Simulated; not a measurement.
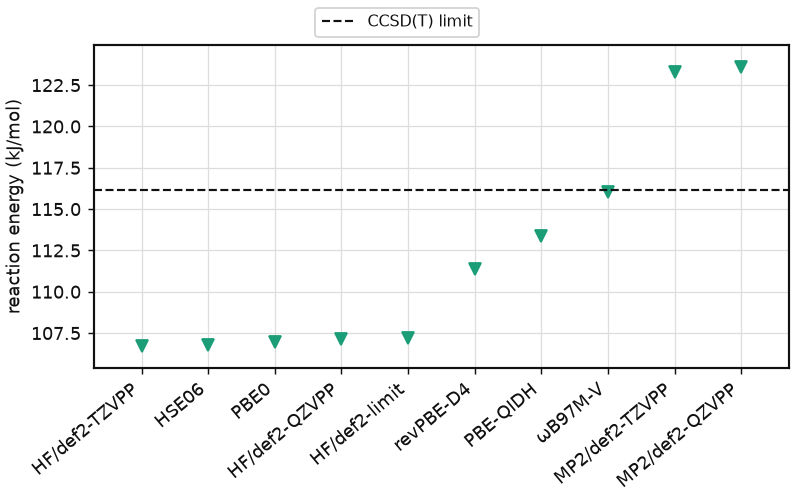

Electronic reaction energy of CH₈AlNOSi ([NH2][Al]([OH])[CH2][SiH3]) + H₂ ([H][H]) → CH₈AlNSi ([NH2][AlH][CH2][SiH3]) + H₂O (O) (SMILES in brackets) at several levels (functionals in def2-TZVPP unless a basis is named), isolated molecules at PBE0-D4 triple-zeta geometries, minima by their frequencies, no zero-point or thermal terms. The line is frozen-core CCSD(T) at the basis limit (MP2 extrapolated from triple and quadruple zeta, plus CCSD(T) less MP2 in a smaller set). PBE-QIDH holds a correlation term that converges slowly with the basis, so part of the distance to the limit is basis error. No dispersion term is added to HSE06, PBE0 and PBE-QIDH. The distance of MP2/def2-TZVPP and MP2/def2-QZVPP to the limit includes basis error.

### Which level comes closest to the line (CCSD(T) limit), and which misses most?

Closest ωB97M-V (116.0 kJ/mol), against 116.1 kJ/mol; farthest HF/def2-TZVPP (106.7 kJ/mol).

### What do zero-point energy and temperature add?

Zero-point change 11.7 kJ/mol; at 298.15 K and 1 bar the CCSD(T) limit plus thermal terms gives an enthalpy of reaction of 125.3 and a free energy of 117.1 kJ/mol (harmonic PBE0-D4 modes, ideal gas).

Known limits of this run: one conformer of each flexible molecule.
